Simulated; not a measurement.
```yaml
atoms:
  - { symbol: N, position_ang: [0.1909, 1.6738, 1.3933] }
  - { symbol: C, position_ang: [0.2198, 0.5656, 0.8116] }
  - { symbol: S, position_ang: [-0.0079, -1.0928, 1.5545] }
  - { symbol: Si, position_ang: [0.3230, -0.7153, -0.4846] }
  - { symbol: O, position_ang: [-0.8316, -0.9728, -1.6034] }
  - { symbol: H, position_ang: [0.3473, 2.4319, 0.7291] }
  - { symbol: H, position_ang: [1.5976, -1.0915, -1.1182] }
  - { symbol: H, position_ang: [-1.7468, -0.8560, -1.3379] }
```

Geometry: PBE0-D4/def2-TZVP.

Method: RKS PBE0-D4/def2-TZVPP.

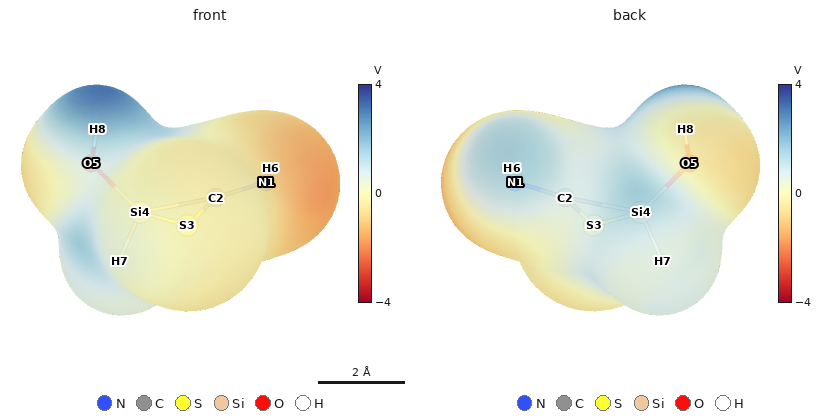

CH₃NOSSi. The electrostatic potential painted on the density surface at 0.002 e/bohr³, seen from the front and from behind; the colour scale runs from red (negative) to blue (positive).

Q: Describe the electrostatic potential map.

A: The most negative region (about −1.8 V) lies over N1, the most positive (about +3.1 V) over H8. N1 is a likely acceptor of a hydrogen bond.

Run time: a run of the PBE0-D4/def2-TZVPP single point behind this (8 atoms in its input) took 4.6 s (wall time) on 2 threads of Arm Neoverse V1. Launch command: `dft run in.yaml --threads 2 --pin off --events-out ev --progress --plain --max-ram 4352MiB`. The host was shared with other jobs. The program was a development build.
